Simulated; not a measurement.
# Lead, beta-Sn type under RPBE: structure, energy and stiffness, part 2 of 2

What does RPBE give for lead in the beta-Sn type structure? We relax it, solve it on a dense k-mesh, then scale the cell to 7 volumes from 88 to 112 % of the relaxed one and try a fit of the equation of state. Spin polarisation is left out. The k-meshes are 11×11×7 for the relaxation; 19×19×15 for the dense run; 13×13×10 for the volumes.

DFT, RPBE, plane waves (420 eV) with PAW, scalar-relativistic. Earlier steps stand in the parts before.

## 6. The cell scaled to 96 % of its volume

input.yaml reads:

```yaml
crystal:
  lattice:
    - [-4.0662586923, 3.7659778812, 1.7013381971]
    - [3.7659778812, -4.0662586923, 1.7013381971]
    - [2.6727158949, 2.6727158949, -2.2513030524]
  atoms:
    - { symbol: Pb, position: [0.989490549, 0.010509451, 0.0] }
    - { symbol: Pb, position: [0.760509451, 0.239490549, 0.5] }
hamiltonian:
  xc: rpbe
  pseudopotentials:
    kind: paw
    paw:
      Pb: "pseudopotentials/Pb.paw"
basis:
  ecutwfc: 420
  fft_grid_basis: typed
kpoints:
  mp_grid: { grid: [13, 13, 10], shift: [0, 0, 0] }
magnetization:
  spin_polarized: false
scf:
  occupations: { method: fermi_dirac, width: 0.1 }
  lower_state_search: "off"
output:
  stress: true
  write_density: true
  write_potential: true
  elf: true
  volumetric_format: npy
```

On the command line:

```
> dft run input.yaml --threads 2 --pin off --max-ram 5120MiB --backend cpu --events-out ev --progress --plain --runs-dir out
```

Output, cut to the lines that bear on the results:

```text
Warning: RAYON_NUM_THREADS=2 ignored (pool sized by the plan → 2); use --threads N
[...]
Pseudopotentials: kind: paw
Pseudopotential: Pb, paw, valence charge 14, recommended cutoff 420 eV (normal), <dir>
Functional definition: RPBE
[...]
Crystal: 2 atoms, lattice volume = 65.935 Å³
Basis set: ecut = 420 eV, 1281 PW (Γ)
Bands: 18, of which v1, the nominal top of the filled ones, is band 14 counted from 1 (13 counted from 0)
Symmetry: 4 space group operations
Space group: C2/c (ITA 15), of the structure as read, at distance tolerance 4.0e-5 Å
k-points: 462 of 1690
[...]
SCF iter   1: F=—  HF=-23843.230103 eV  |F-HF|=—  |Δ(HF+E_count)|=         —  Δρ=2.12e-3  dr2=2.45e-3  ethr=1.77e-3  ⟨swp⟩=6.0  Hψ=39796  notcnv=0
[...]
SCF iter   6: F=-23843.227668 eV  HF=-23843.227668 eV  |F-HF|=2.34e-9  |Δ(HF+E_count)|=   6.94e-8  Δρ=4.82e-6  dr2=1.56e-8  ethr=3.57e-10  ⟨swp⟩=9.3  Hψ=54883  notcnv=0
[...]
SCF converged after 6 iterations
Free energy (F): -23843.227668 eV
[...]
E sigma→0 (E₀):  -23843.207965 eV
Entropy (-TS):   -0.039405 eV (-19.703 meV/atom)
Fermi energy:    9.857178 eV
[...]
--- Stress (GPa, compression-positive) ---
        1.341082      -0.112040      -0.069386
       -0.112040       1.341082      -0.069386
       -0.069386      -0.069386       1.709927
  P = ⅓ Tr σ = 1.4640 GPa (14.640 kbar)
--- Band table (eV; the first three rows and the last of 462) ---
  k-point 0: bands = ["-7.3574", "-7.3093", "-7.2621", "-7.2470", "-7.1839", "-7.1019", "-7.0578", "-7.0436", "-7.0405", "-6.9475", "-1.4517", "2.4178", "6.3575", "12.4403", "14.5473", "15.3310", "15.7712", "16.5823"]
[...]
```

Wall time 20 s (2 threads of Intel Xeon Platinum 8488C (Sapphire Rapids), shared host); peak memory 0.73 GiB.

The maps below are laid out on this run's own conventional cell (a, b, c = 3.429, 11.076, 3.547 Å).

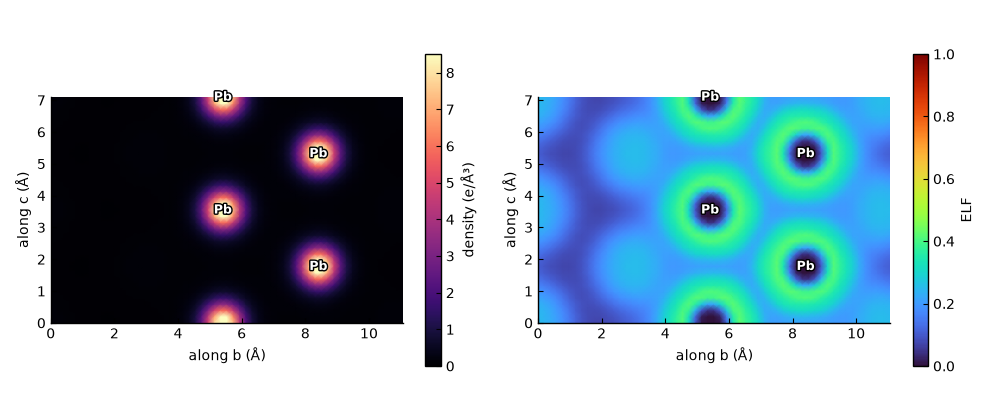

Density (left) and ELF (right) in a lattice plane of the grid's cell (edges 11.08 and 3.55 Å, at 0.500 of the third edge), which holds Pb. Only atoms in the plane are labelled; the density scale stops at 8.51 e/Å³. Both are smooth fields of the valence electrons: close to the nuclei they are not physical.

## 7. The cell scaled to 100 % of its volume

input.yaml, as its differences from that of step 6:

```diff
@@ -2,5 +2,5 @@
   lattice:
-    - [-4.0662586923, 3.7659778812, 1.7013381971]
-    - [3.7659778812, -4.0662586923, 1.7013381971]
-    - [2.6727158949, 2.6727158949, -2.2513030524]
+    - [-4.1219677888, 3.8175730308, 1.7246470962]
+    - [3.8175730308, -4.1219677888, 1.7246470962]
+    - [2.7093329915, 2.7093329915, -2.282146653]
   atoms:
@@ -26,5 +26 @@
   stress: true
-  write_density: true
-  write_potential: true
-  elf: true
-  volumetric_format: npy
```

On the command line:

```
> dft run input.yaml --threads 2 --pin off --max-ram 5120MiB --backend cpu --events-out ev --progress --plain --runs-dir out
```

Output, cut to the lines that bear on the results:

```text
Warning: RAYON_NUM_THREADS=2 ignored (pool sized by the plan → 2); use --threads N
[...]
[... 3 set-up lines as earlier in the session ...]
[...]
Crystal: 2 atoms, lattice volume = 68.682 Å³
Basis set: ecut = 420 eV, 1325 PW (Γ)
Bands: 18, of which v1, the nominal top of the filled ones, is band 14 counted from 1 (13 counted from 0)
[... 2 set-up lines as earlier in the session ...]
k-points: 462 of 1690
[...]
SCF iter   1: F=—  HF=-23843.242029 eV  |F-HF|=—  |Δ(HF+E_count)|=         —  Δρ=2.10e-3  dr2=2.56e-3  ethr=1.77e-3  ⟨swp⟩=6.0  Hψ=39523  notcnv=0
[...]
SCF iter   6: F=-23843.239614 eV  HF=-23843.239614 eV  |F-HF|=1.39e-9  |Δ(HF+E_count)|=   6.69e-8  Δρ=4.81e-6  dr2=1.57e-8  ethr=3.40e-10  ⟨swp⟩=3.0  Hψ=32273  notcnv=0
[...]
SCF converged after 6 iterations
Free energy (F): -23843.239614 eV
[...]
E sigma→0 (E₀):  -23843.219109 eV
Entropy (-TS):   -0.041011 eV (-20.505 meV/atom)
Fermi energy:    9.311311 eV
[...]
--- Stress (GPa, compression-positive) ---
       -0.147190      -0.037826      -0.102128
       -0.037826      -0.147190      -0.102128
       -0.102128      -0.102128       0.253642
  P = ⅓ Tr σ = -0.0136 GPa (-0.136 kbar)
```

It took 17 s on 2 threads of Intel Xeon Platinum 8488C (Sapphire Rapids), shared host; peak memory 0.76 GiB.

## 8. The cell scaled to 104 % of its volume

input.yaml, as its differences from that of step 7:

```diff
@@ -2,5 +2,5 @@
   lattice:
-    - [-4.1219677888, 3.8175730308, 1.7246470962]
-    - [3.8175730308, -4.1219677888, 1.7246470962]
-    - [2.7093329915, 2.7093329915, -2.282146653]
+    - [-4.1762104274, 3.8678100159, 1.7473424238]
+    - [3.8678100159, -4.1762104274, 1.7473424238]
+    - [2.7449861985, 2.7449861985, -2.3121783424]
   atoms:
@@ -26 +26,5 @@
   stress: true
+  write_density: true
+  write_potential: true
+  elf: true
+  volumetric_format: npy
```

On the command line:

```
> dft run input.yaml --threads 2 --pin off --max-ram 5120MiB --backend cpu --events-out ev --progress --plain --runs-dir out
```

Output, cut to the lines that bear on the results:

```text
Warning: RAYON_NUM_THREADS=2 ignored (pool sized by the plan → 2); use --threads N
[...]
[... 3 set-up lines as earlier in the session ...]
[...]
Crystal: 2 atoms, lattice volume = 71.429 Å³
Basis set: ecut = 420 eV, 1391 PW (Γ)
Bands: 18, of which v1, the nominal top of the filled ones, is band 14 counted from 1 (13 counted from 0)
[... 2 set-up lines as earlier in the session ...]
k-points: 462 of 1690
[...]
SCF iter   1: F=—  HF=-23843.231355 eV  |F-HF|=—  |Δ(HF+E_count)|=         —  Δρ=2.08e-3  dr2=2.73e-3  ethr=1.77e-3  ⟨swp⟩=6.0  Hψ=39338  notcnv=0
[...]
SCF iter   6: F=-23843.228960 eV  HF=-23843.228960 eV  |F-HF|=2.74e-9  |Δ(HF+E_count)|=   7.49e-8  Δρ=4.29e-6  dr2=1.54e-8  ethr=3.57e-10  ⟨swp⟩=7.0  Hψ=55356  notcnv=0
[...]
SCF converged after 6 iterations
Free energy (F): -23843.228960 eV
[...]
E sigma→0 (E₀):  -23843.207628 eV
Entropy (-TS):   -0.042664 eV (-21.332 meV/atom)
Fermi energy:    8.808719 eV
[...]
--- Stress (GPa, compression-positive) ---
       -1.327469       0.020382      -0.125606
        0.020382      -1.327469      -0.125606
       -0.125606      -0.125606      -0.897431
  P = ⅓ Tr σ = -1.1841 GPa (-11.841 kbar)
--- Band table (eV; the first three rows and the last of 462) ---
  k-point 0: bands = ["-8.3455", "-8.3093", "-8.2713", "-8.2520", "-8.2102", "-8.1450", "-8.1120", "-8.0991", "-8.0988", "-8.0228", "-2.0311", "1.3532", "5.6330", "11.2339", "13.1847", "13.8762", "14.3311", "14.9745"]
[...]
```

Run time: 21 s. Hardware: 2 threads of Intel Xeon Platinum 8488C (Sapphire Rapids), shared host; peak memory 0.77 GiB.

## 9. The cell scaled to 108 % of its volume

input.yaml, as its differences from that of step 8:

```diff
@@ -2,5 +2,5 @@
   lattice:
-    - [-4.1762104274, 3.8678100159, 1.7473424238]
-    - [3.8678100159, -4.1762104274, 1.7473424238]
-    - [2.7449861985, 2.7449861985, -2.3121783424]
+    - [-4.229079463, 3.9167748344, 1.7694630306]
+    - [3.9167748344, -4.229079463, 1.7694630306]
+    - [2.7797365482, 2.7797365482, -2.3414495301]
   atoms:
@@ -26,5 +26 @@
   stress: true
-  write_density: true
-  write_potential: true
-  elf: true
-  volumetric_format: npy
```

On the command line:

```
> dft run input.yaml --threads 2 --pin off --max-ram 5120MiB --backend cpu --events-out ev --progress --plain --runs-dir out
```

Output, cut to the lines that bear on the results:

```text
Warning: RAYON_NUM_THREADS=2 ignored (pool sized by the plan → 2); use --threads N
[...]
[... 3 set-up lines as earlier in the session ...]
[...]
Crystal: 2 atoms, lattice volume = 74.176 Å³
Basis set: ecut = 420 eV, 1453 PW (Γ)
Bands: 18, of which v1, the nominal top of the filled ones, is band 14 counted from 1 (13 counted from 0)
[... 1 set-up line as earlier in the session ...]
Space group: C2/c (ITA 15), of the structure as read, at distance tolerance 4.2e-5 Å
k-points: 462 of 1690
[...]
SCF iter   1: F=—  HF=-23843.202802 eV  |F-HF|=—  |Δ(HF+E_count)|=         —  Δρ=2.06e-3  dr2=2.92e-3  ethr=1.77e-3  ⟨swp⟩=6.0  Hψ=39202  notcnv=0
[...]
SCF iter   6: F=-23843.200400 eV  HF=-23843.200400 eV  |F-HF|=7.84e-9  |Δ(HF+E_count)|=   1.01e-7  Δρ=4.61e-6  dr2=4.34e-8  ethr=3.57e-10  ⟨swp⟩=4.8  Hψ=29889  notcnv=0
[...]
SCF converged after 6 iterations
Free energy (F): -23843.200400 eV
[...]
E sigma→0 (E₀):  -23843.178236 eV
Entropy (-TS):   -0.044328 eV (-22.164 meV/atom)
Fermi energy:    8.344246 eV
[...]
--- Stress (GPa, compression-positive) ---
       -2.262592       0.065646      -0.142314
        0.065646      -2.262592      -0.142314
       -0.142314      -0.142314      -1.808780
  P = ⅓ Tr σ = -2.1113 GPa (-21.113 kbar)
```

Run time: 13 s. Hardware: 2 threads of Intel Xeon Platinum 8488C (Sapphire Rapids), shared host; peak memory 0.81 GiB.

## 10. The cell scaled to 112 % of its volume

input.yaml, as its differences from that of step 9:

```diff
@@ -2,5 +2,5 @@
   lattice:
-    - [-4.229079463, 3.9167748344, 1.7694630306]
-    - [3.9167748344, -4.229079463, 1.7694630306]
-    - [2.7797365482, 2.7797365482, -2.3414495301]
+    - [-4.2806586862, 3.9645450891, 1.791043975]
+    - [3.9645450891, -4.2806586862, 1.791043975]
+    - [2.8136391157, 2.8136391157, -2.3700066071]
   atoms:
```

On the command line:

```
> dft run input.yaml --threads 2 --pin off --max-ram 5120MiB --backend cpu --events-out ev --progress --plain --runs-dir out
```

Output, cut to the lines that bear on the results:

```text
Warning: RAYON_NUM_THREADS=2 ignored (pool sized by the plan → 2); use --threads N
[...]
[... 3 set-up lines as earlier in the session ...]
[...]
Crystal: 2 atoms, lattice volume = 76.924 Å³
Basis set: ecut = 420 eV, 1499 PW (Γ)
Bands: 18, of which v1, the nominal top of the filled ones, is band 14 counted from 1 (13 counted from 0)
[... 1 set-up line as earlier in the session ...]
Space group: C2/c (ITA 15), of the structure as read, at distance tolerance 4.3e-5 Å
k-points: 462 of 1690
[...]
SCF iter   1: F=—  HF=-23843.160067 eV  |F-HF|=—  |Δ(HF+E_count)|=         —  Δρ=2.04e-3  dr2=3.20e-3  ethr=1.77e-3  ⟨swp⟩=6.0  Hψ=39102  notcnv=0
[...]
SCF iter   7: F=-23843.157663 eV  HF=-23843.157663 eV  |F-HF|=3.48e-9  |Δ(HF+E_count)|=   8.79e-9  Δρ=3.17e-6  dr2=1.17e-8  ethr=3.57e-10  ⟨swp⟩=4.4  Hψ=25464  notcnv=0
[...]
SCF converged after 7 iterations
Free energy (F): -23843.157663 eV
[...]
E sigma→0 (E₀):  -23843.134685 eV
Entropy (-TS):   -0.045956 eV (-22.978 meV/atom)
Fermi energy:    7.913617 eV
[...]
--- Stress (GPa, compression-positive) ---
       -3.001977       0.100585      -0.154230
        0.100585      -3.001977      -0.154230
       -0.154230      -0.154230      -2.530832
  P = ⅓ Tr σ = -2.8449 GPa (-28.449 kbar)
```

It took 17 s on 2 threads of Intel Xeon Platinum 8488C (Sapphire Rapids), shared host; peak memory 0.83 GiB.

## 11. Fitting the volumes

All volumes keep the relaxed shape and fractional coordinates.

| V (Å³/atom) | E − E₀ (meV/atom) | P from the stress (GPa) | P from the fit (GPa) |
| --- | --- | --- | --- |
| 30.220 | 63.4 | 5.70 | 5.66 |
| 31.594 | 25.4 | 3.33 | 3.29 |
| 32.967 | 5.6 | 1.46 | 1.42 |
| 34.341 | 0.0 | -0.01 | -0.06 |
| 35.715 | 5.7 | -1.18 | -1.23 |
| 37.088 | 20.4 | -2.11 | -2.16 |
| 38.462 | 42.2 | -2.84 | -2.89 |

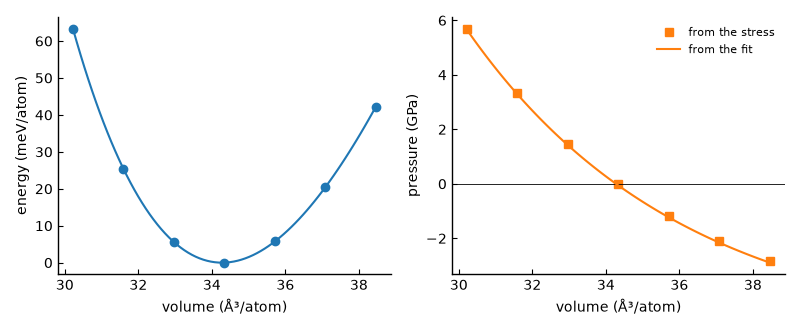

Energy and pressure against volume; the lines are the Birch-Murnaghan fit.

Fit (Birch-Murnaghan, third order): V₀ = 34.278 Å³/atom, B₀ = 33 GPa, B₀′ = 4.8, largest residual 0.01 meV/atom.

## 12. Summary of results

This closing draws on all 2 parts.

| quantity | value |
| --- | --- |
| space group (spins left aside) | C2/c (No. 15) |
| conventional cell | a = 3.476 Å, b = 11.228 Å, c = 3.596 Å, β = 101.83° |
| volume | 34.341 Å³/atom |
| shortest distance | 3.403 Å |
| gap on the mesh | none (levels filled in part) |
| relative to fcc | +55 meV/atom |
| V₀, B₀, B₀′ | 34.278 Å³/atom, 33 GPa, 4.8 |

**Reading.** From the guessed start the volume grew by 7.8 % in 30 steps. The cell has left its prototype: it ends as C2/c. What follows belongs to that structure, not to the type named at the start. The mesh has less symmetry than the lattice, which may have let the distortion in. It lies 55 meV/atom above the element's reference form at the same level (fcc, from a run of its own). Levels at the Fermi energy are filled in part, as in a metal. B₀ comes out at 33 GPa; letting shape and positions relax at each volume could only lower it.
